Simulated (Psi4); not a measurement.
# PBE/6-31G(d) (spherical functions) run of C4H8O (2-butanone)

What is the vertical singlet–triplet gap of C4H8O (2-butanone) at PBE/6-31G* (spherical functions)? 

Program for the calculation: Psi4 1.11.

## (1) The structure to begin with

C4H8O: 13 atoms, total charge 0, spin state singlet. SMILES: `CCC(C)=O`. Geometry: relaxed at PBE0-D4/def2-TZVP. This is one conformer, not always the lowest.

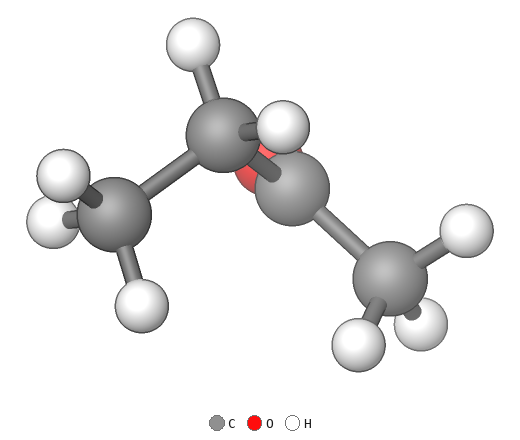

The structure, seen from a chosen angle (carbon grey, oxygen red, hydrogen white).

## (2) Energy and forces at PBE/6-31G(d) (spherical functions)

Contents of c4h8o.py:

```python
import psi4

psi4.set_memory(1600000000)
psi4.set_num_threads(1)
psi4.core.set_output_file('c4h8o.out', False)

mol = psi4.geometry("""
C     -2.16487025     2.13274490    -0.82770004
C      0.19653152     1.63763666     0.75626840
C      1.73401269    -0.47961249    -0.39041742
C      1.09774191    -3.12239448     0.44729817
O      3.36163380    -0.06217199    -1.93092215
H     -3.26884825     3.67797396    -0.02305466
H     -1.64632940     2.64845116    -2.75654350
H     -3.38601127     0.46959694    -0.91595025
H     -0.34336324     1.15726828     2.69342665
H      1.38195671     3.32516209     0.80011004
H     -0.94448512    -3.43249853     0.43633776
H      1.72872146    -3.37731853     2.40089704
H      2.03617990    -4.50170557    -0.75551250
units au
symmetry c1
no_reorient
no_com
""")

psi4.set_options({
    'basis': '6-31G*',
    'puream': True,
    'e_convergence': 1e-09,
    'd_convergence': 1e-08,
    'scf_type': 'pk',
    'dft_radial_points': 99,
    'dft_spherical_points': 590,
})

result, w = psi4.gradient("pbe", molecule=mol, return_wfn=True)
psi4.oeprop(w, "DIPOLE", "MULLIKEN_CHARGES", "WIBERG_LOWDIN_INDICES", title="PBE")
print('gradient / Eh bohr^-1')
print(result.np.round(6))
print(f'energy = {w.energy():.10f} Eh')
```

The run is started by

```bash
python c4h8o.py
```

c4h8o.out:

```text
[...]
  Running in c1 symmetry.
[...]
  Nuclear repulsion =  176.998044832696507
[...]
  Multiplicity = 1
[...]
  Nalpha       = 20
  Nbeta        = 20
[...]
    Number of basis functions: 86
[...]
   @RKS iter   1:  -231.66382783855076   -1.24142e-01   1.14037e-02 ADIIS/DIIS
[...]
   @RKS iter  13:  -232.15624511312740   -1.36424e-12   2.20231e-09 DIIS
[...]
    Orbital Energies [Eh]
    ---------------------
    Doubly Occupied:
       1A    -18.747683     2A     -9.967452     3A     -9.890763
       4A     -9.888116     5A     -9.885418     6A     -0.945486
       7A     -0.715354     8A     -0.662379     9A     -0.577747
      10A     -0.467935    11A     -0.417517    12A     -0.408719
      13A     -0.394710    14A     -0.358904    15A     -0.356517
      16A     -0.338794    17A     -0.319242    18A     -0.305544
      19A     -0.296669    20A     -0.187219
[...]
  @RKS Final Energy:  -232.15624511312740
   => Energetics <=
    Nuclear Repulsion Energy =            176.9980448326965075
    One-Electron Energy =                -664.4505150079276063
    Two-Electron Energy =                 288.3032177821381765
    DFT Exchange-Correlation Energy =     -33.0069927200344679
    Empirical Dispersion Energy =           0.0000000000000000
    VV10 Nonlocal Energy =                  0.0000000000000000
    Total Energy =                       -232.1562451131273974
[...]
  -Total Gradient:
     Atom            X                  Y                   Z
    ------   -----------------  -----------------  -----------------
       1        0.000289153887    -0.000702868196    -0.000572441405
       2        0.001379231333    -0.000270258635    -0.001730139032
       3        0.014690770694     0.004234374021    -0.014957624542
       4        0.001436452241     0.001203315587    -0.001114052143
       5       -0.025508784931    -0.006797796458     0.024431909037
       6        0.004283403950    -0.005642366405    -0.002589214892
       7       -0.001697444828    -0.001810747606     0.006958403507
       8        0.004534397120     0.005844611002     0.000498823268
       9        0.002405058950     0.000843880860    -0.007323491667
      10       -0.003992269777    -0.006281594986    -0.000318391329
      11        0.007407661053     0.002229381026    -0.000372479686
      12       -0.001901118449     0.001942045834    -0.007068912501
[...]
 Multipole Moments:
 ------------------------------------------------------------------------------------
     Multipole            Electronic (a.u.)      Nuclear  (a.u.)        Total (a.u.)
 ------------------------------------------------------------------------------------
 L = 1.  Multiply by 2.5417464519 to convert [e a0] to [Debye]
 Dipole X            :        -28.4067650           27.6313864           -0.7753786
 Dipole Y            :         -0.6167853            0.4798014           -0.1369839
 Dipole Z            :         14.3147398          -13.6549720            0.6597678
 Magnitude           :                                                    1.0272634
[...]
```

Standard output:

```text
gradient / Eh bohr^-1
[[ 0.000289 -0.000703 -0.000572]
 [ 0.001379 -0.00027  -0.00173 ]
 [ 0.014691  0.004234 -0.014958]
 [ 0.001436  0.001203 -0.001114]
 [-0.025509 -0.006798  0.024432]
 [ 0.004283 -0.005642 -0.002589]
 [-0.001697 -0.001811  0.006958]
 [ 0.004534  0.005845  0.000499]
 [ 0.002405  0.000844 -0.007323]
 [-0.003992 -0.006282 -0.000318]
 [ 0.007408  0.002229 -0.000372]
 [-0.001901  0.001942 -0.007069]
 [-0.003328  0.005207  0.004162]]
energy = -232.1562451131 Eh
```

Run time: 48 s. Hardware: 1 thread of Intel Xeon Platinum 8488C (Sapphire Rapids), shared host; peak memory 0.87 GiB.

## (3) The triplet: the energy at UPBE/6-31G(d) (spherical functions)

Contents of job.json:

```json
{
  "schema_name": "qcschema_input",
  "schema_version": 1,
  "molecule": {
    "schema_name": "qcschema_molecule",
    "schema_version": 2,
    "symbols": ["C", "C", "C", "C", "O", "H", "H", "H", "H", "H", "H", "H", "H"],
    "geometry": [-2.16487025, 2.1327449, -0.82770004, 0.19653152, 1.63763666, 0.7562684, 1.73401269, -0.47961249, -0.39041742, 1.09774191, -3.12239448, 0.44729817, 3.3616338, -0.06217199, -1.93092215, -3.26884825, 3.67797396, -0.02305466, -1.6463294, 2.64845116, -2.7565435, -3.38601127, 0.46959694, -0.91595025, -0.34336324, 1.15726828, 2.69342665, 1.38195671, 3.32516209, 0.80011004, -0.94448512, -3.43249853, 0.43633776, 1.72872146, -3.37731853, 2.40089704, 2.0361799, -4.50170557, -0.7555125],
    "molecular_charge": 0,
    "molecular_multiplicity": 3,
    "fix_symmetry": "c1",
    "fix_com": true,
    "fix_orientation": true
  },
  "driver": "energy",
  "model": {
    "method": "pbe",
    "basis": "6-31G*"
  },
  "keywords": {
    "reference": "uks",
    "puream": true,
    "e_convergence": 1e-09,
    "d_convergence": 1e-08,
    "scf_type": "pk",
    "dft_radial_points": 99,
    "dft_spherical_points": 590,
    "maxiter": 200,
    "scf_properties": ["MAYER_INDICES", "WIBERG_LOWDIN_INDICES", "MULLIKEN_CHARGES"]
  }
}
```

The run is started by

```bash
psi4 --qcschema job.json -n 1 --memory 1600MB
```

stdout:

```text
[...]
  Running in c1 symmetry.
[...]
  Nuclear repulsion =  176.998044832696507
[...]
  Multiplicity = 3
[...]
  Nalpha       = 21
  Nbeta        = 19
[...]
    Number of basis functions: 86
[...]
   @UKS iter   1:  -231.54774655419280   -8.06068e-03   1.07978e-02 ADIIS/DIIS
[...]
   @UKS iter  15:  -232.01583851082839   -1.13687e-12   2.19857e-09 DIIS
[...]
   @S^2 Observed:                2.002726050E+00
[...]
    Orbital Energies [Eh]
    ---------------------
    Alpha Occupied:
       1A    -18.806099     2A     -9.912324     3A     -9.909383
       4A     -9.900656     5A     -9.878912     6A     -0.990809
       7A     -0.717797     8A     -0.663971     9A     -0.579162
      10A     -0.478209    11A     -0.433280    12A     -0.420964
      13A     -0.401374    14A     -0.377252    15A     -0.355157
      16A     -0.342615    17A     -0.329993    18A     -0.317995
      19A     -0.304418    20A     -0.252639    21A     -0.054457
    Alpha Virtual:
      22A      0.064197    23A      0.105549    24A      0.112314
      25A      0.124267    26A      0.132680    27A      0.145658
[...]
  @UKS Final Energy:  -232.01583851082839
   => Energetics <=
    Nuclear Repulsion Energy =            176.9980448326965075
    One-Electron Energy =                -664.1522808647521288
    Two-Electron Energy =                 288.1541692352478776
    DFT Exchange-Correlation Energy =     -33.0157717140206515
    Empirical Dispersion Energy =           0.0000000000000000
    VV10 Nonlocal Energy =                  0.0000000000000000
    Total Energy =                       -232.0158385108283881
[...]
 Multipole Moments:
 ------------------------------------------------------------------------------------
     Multipole            Electronic (a.u.)      Nuclear  (a.u.)        Total (a.u.)
 ------------------------------------------------------------------------------------
 L = 1.  Multiply by 2.5417464519 to convert [e a0] to [Debye]
 Dipole X            :        -28.1474261           27.6313864           -0.5160397
 Dipole Y            :         -0.5888672            0.4798014           -0.1090658
 Dipole Z            :         14.0888928          -13.6549720            0.4339209
 Magnitude           :                                                    0.6829931
[...]
  Mulliken Charges: (a.u.)
   Center  Symbol    Alpha    Beta     Spin     Total
       1     C     3.25833  3.22236  0.03597 -0.48069
       2     C     3.22556  3.11863  0.10693 -0.34419
       3     C     3.23661  2.53111  0.70550  0.23228
       4     C     3.31297  3.22751  0.08546 -0.54048
       5     O     4.57659  3.66511  0.91149 -0.24170
       6     H     0.43919  0.40577  0.03341  0.15504
       7     H     0.41091  0.41103 -0.00012  0.17805
       8     H     0.41730  0.41835 -0.00105  0.16435
       9     H     0.42711  0.40591  0.02120  0.16697
      10     H     0.42146  0.40529  0.01617  0.17326
      11     H     0.42820  0.39576  0.03244  0.17604
[...]
```

The result, in JSON:

```text
{
 "driver": "energy",
 "model": {
  "method": "pbe",
  "basis": "6-31G*"
 },
 "success": true,
 "return_result": -232.0158385108284,
 "properties": {
  "calcinfo_nbasis": 86,
  "calcinfo_nmo": 86,
  "calcinfo_nalpha": 21,
  "calcinfo_nbeta": 19,
  "calcinfo_natom": 13,
  "nuclear_repulsion_energy": 176.9980448326965,
  "return_energy": -232.0158385108284,
  "scf_one_electron_energy": -664.1522808647521,
  "scf_two_electron_energy": 288.1541692352479,
  "scf_xc_energy": -33.01577171402065,
  "scf_dipole_moment": [-0.5160396949482973, -0.10906577733779932, 0.43392086650110606],
  "scf_total_energy": -232.0158385108284,
  "scf_iterations": 15
 }
}
```

Run time: 53 s. Hardware: 1 thread of Intel Xeon Platinum 8488C (Sapphire Rapids), shared host; peak memory 0.87 GiB.

## (4) What came out

At PBE/6-31G* (spherical functions):

| quantity | value |
| --- | --- |
| singlet: total energy | -232.15625 Eh |
| singlet: dipole moment | 2.61 D |
| singlet: HOMO energy | -5.09 eV |
| singlet: LUMO energy | -1.11 eV |
| singlet: HOMO–LUMO gap | 3.99 eV |
| singlet: largest force on an atom | 1.850 eV/Å |
| triplet: total energy | -232.01584 Eh |
| triplet: dipole moment | 1.74 D |
| triplet: HOMO energy (highest over α and β) | -1.48 eV |
| triplet: ⟨S²⟩ | 2.003 |
| vertical energy of the triplet above the singlet | 3.821 eV |

At this shape the triplet lies 3.82 eV (88 kcal/mol) above the singlet. The largest force (singlet) is 1.85 eV/Å: the shape isn't a stationary point for this species at this level. Mulliken charges (singlet) run from -0.58 on C4 to +0.40 on C3; they depend strongly on the basis.
